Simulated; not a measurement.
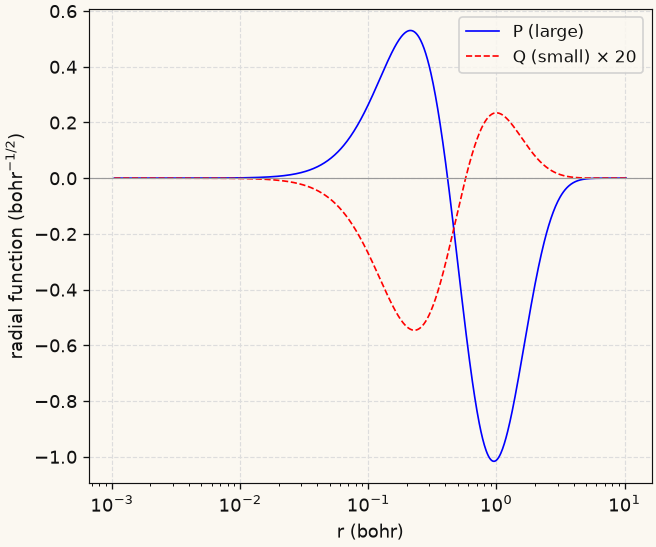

Fig. 1: The large and small radial components of one occupied spinor. It is 4d5/2. The spinor has κ = −3: the large component has l = 2 and 1 radial node (r = 0.416 bohr), the small one has l = 3. The small component carries 0.029 % of the norm; ⟨r⟩ = 1.15 bohr and the eigenvalue is −64.6 eV. The nodes of P give n − l − 1 and its extent picks the shell; Q has as many nodes as P for κ < 0 and one more for κ > 0.

Atomic calculation, with input and output: Cd⁴⁺

- system: the cadmium ion Cd⁴⁺ in the configuration [Ar] 3d10 4s1.75 4p6 4d8 5d0.25 (4d3/2: 4, 4d5/2: 4, 5d3/2: 0.25).
- method: Dirac Kohn-Sham, PW91, spin-unpolarised, spherical densities, point nucleus (the in-house radial solver)

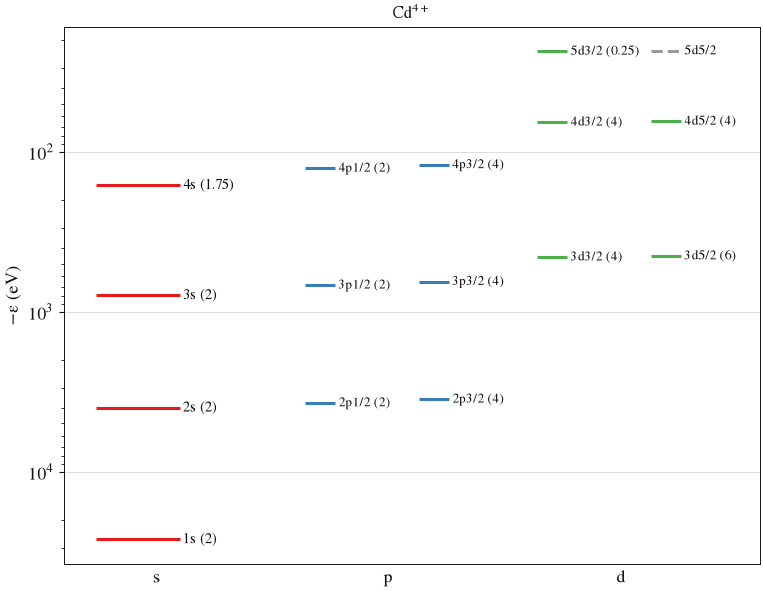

Fig. 2: The occupied levels and a few empty ones, on a logarithmic scale of binding energy, are drawn by angular momentum (occupations in brackets, the lower j at the left of each column, empty levels dashed). The highest occupied level is 5d3/2 at −23.6 eV. The highest 5 occupied levels, from the top down, are 5d3/2 (−23.6 eV), 4d5/2 (−64.6 eV), 4d3/2 (−65.5 eV), 4p3/2 (−120.9 eV), 4p1/2 (−126.9 eV). The lowest empty level drawn is 5d5/2 at −23.5 eV. Spin-orbit splittings: 5d 0.120 eV, 4d 0.851 eV, 4p 6.08 eV, 3d 7.00 eV. The open 4s shell lies under a filled one.

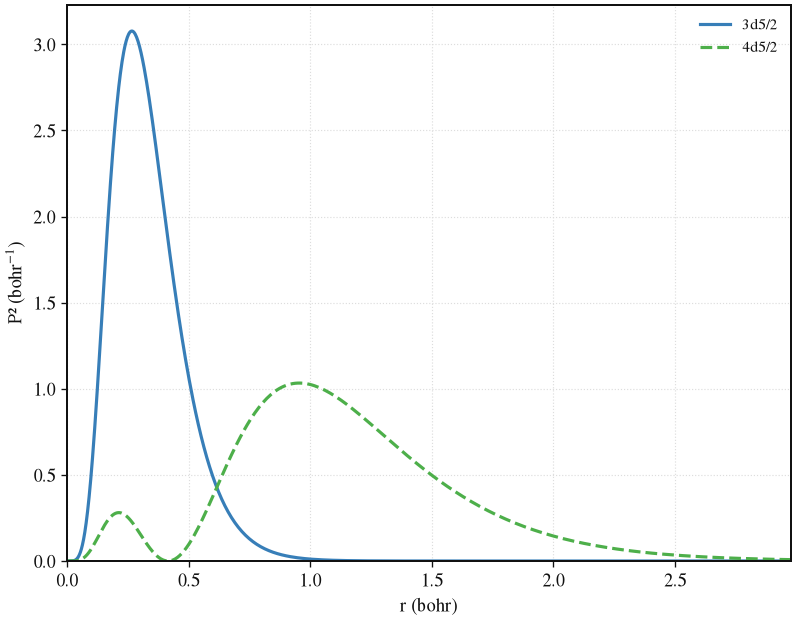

Fig. 3: The radial probability densities P² (large components) of 3d5/2 and 4d5/2. 3d5/2: outer maximum at 0.267 bohr, ⟨r⟩ = 0.336 bohr, 0 nodes, eigenvalue −449.2 eV; 4d5/2: outer maximum at 0.955 bohr, ⟨r⟩ = 1.15 bohr, 1 node, eigenvalue −64.6 eV.

These pictures come from the run below.

**Input**
```
Z 48
configuration [Ar] 3d10 4s1.75 4p6 4d8 5d0.25
relativity Dirac
functional pw91,pw91
spin unpolarised
j_filling energy
nucleus point
c 137.035999084
```

Energies in input and log are in hartree, lengths in bohr.

**The program's output**
```
1s1/2   1   2.0000        -976.50949624
2s1/2   1   2.0000        -146.78479681
2p1/2   1   2.0000        -136.80934367
2p3/2   1   4.0000        -129.73307366
3s1/2   1   2.0000         -29.10552528
3p1/2   1   2.0000         -25.10771949
3p3/2   1   4.0000         -23.84315553
3d3/2   1   4.0000         -16.76665902
3d5/2   1   6.0000         -16.50958281
4s1/2   1   1.7500          -5.96442173
4p1/2   1   2.0000          -4.66482282
4p3/2   1   4.0000          -4.44132939
4d3/2   1   4.0000          -2.40593865
4d5/2   1   4.0000          -2.37467638
5d3/2   1   0.2500          -0.86701572
5d5/2   1   0.0000          -0.86259652
Etot -5591.288241281354
Ekin 5863.492880444734
Encl -13473.121738650163
Eh 2171.965831875798
Exc -153.62521495172177
err 5.5071428191727936e-09
it 14
```

**Orbitals**

| orbital | occupation | energy (eV) | ⟨r⟩ (bohr) | outer maximum (bohr) |
| --- | --- | --- | --- | --- |
| 1s | 2 | −26572.2 | 0.03040 | 0.0197 |
| 2s | 2 | −3994.2 | 0.1313 | 0.111 |
| 2p1/2 | 2 | −3722.8 | 0.1112 | 0.0860 |
| 2p3/2 | 4 | −3530.2 | 0.1164 | 0.0903 |
| 3s | 2 | −792.002 | 0.3580 | 0.324 |
| 3p1/2 | 2 | −683.216 | 0.3493 | 0.310 |
| 3p3/2 | 4 | −648.805 | 0.3603 | 0.320 |
| 3d3/2 | 4 | −456.244 | 0.3324 | 0.264 |
| 3d5/2 | 6 | −449.249 | 0.3360 | 0.267 |
| 4s | 1.75 | −162.300 | 0.8691 | 0.792 |
| 4p1/2 | 2 | −126.936 | 0.9210 | 0.824 |
| 4p3/2 | 4 | −120.855 | 0.9488 | 0.847 |
| 4d3/2 | 4 | −65.469 | 1.134 | 0.946 |
| 4d5/2 | 4 | −64.618 | 1.145 | 0.955 |
| 5d3/2 | 0.25 | −23.593 | 3.195 | 2.91 |
| 5d5/2 | 0 | −23.472 | 3.213 | 2.93 |

**Results in brief**

| quantity | value |
| --- | --- |
| outcome | converged |
| total energy | −5591.2882 hartree |
| kinetic energy | 5863.4929 hartree |
| electron–nucleus energy | −13473.1217 hartree |
| Hartree energy | 2171.9658 hartree |
| exchange–correlation energy | −153.625215 hartree |
| radius at density 0.001 e/bohr³ | 3.20 bohr |
| SCF iterations | 14 |
| hardware | 1 CPU thread, shared host |

Run time: the run behind this took 0.18 s on one thread (processor not recorded).
